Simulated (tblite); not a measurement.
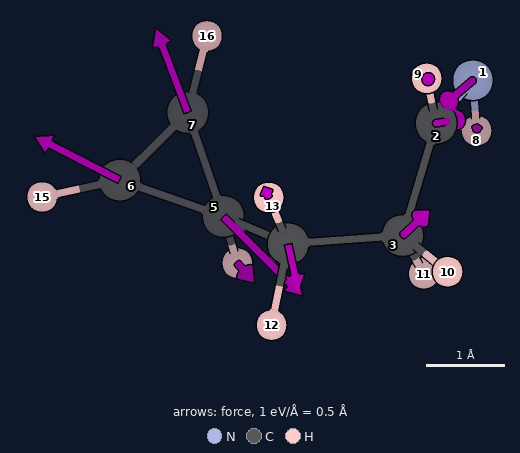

Starting geometry of C6H9N with the computed forces as purple arrows. Style: ball-and-stick. Shown at a tilt.

Method: GFN2-xTB geometry optimisation, gas phase in tblite. 

Question: Is this structure relaxed? If not, where do the atoms go?

Answer: It isn't relaxed: the largest force vector, on a C atom, is 2.96 eV/Å. The final displacements have little in common with the starting forces (cosine between the two patterns 0.17). The largest move after the best rigid fit is that of an H atom, 0.34 Å. Largest moves by element: H 0.34 Å, C 0.17 Å, N 0.09 Å. Among the contacts that change: C–C 1.433 → 1.499 Å, C–N 1.291 → 1.253 Å, C–C 1.518 → 1.499 Å, C–H 1.073 → 1.089 Å. Among the angles between lasting bonds that change: N–C–C 122.2° → 128.7°, N–C–H 120.2° → 116.1°, C–C–H 148.4° → 144.9°. After 71 geometry steps the energy has fallen by 7.17 kcal/mol.

Run time: the GFN2-xTB geometry optimisation behind this (16 atoms in its input) took 0.54 s on one thread of Arm Neoverse N1, with a peak memory of 0.18 GiB. The host was shared, so the time is rough.
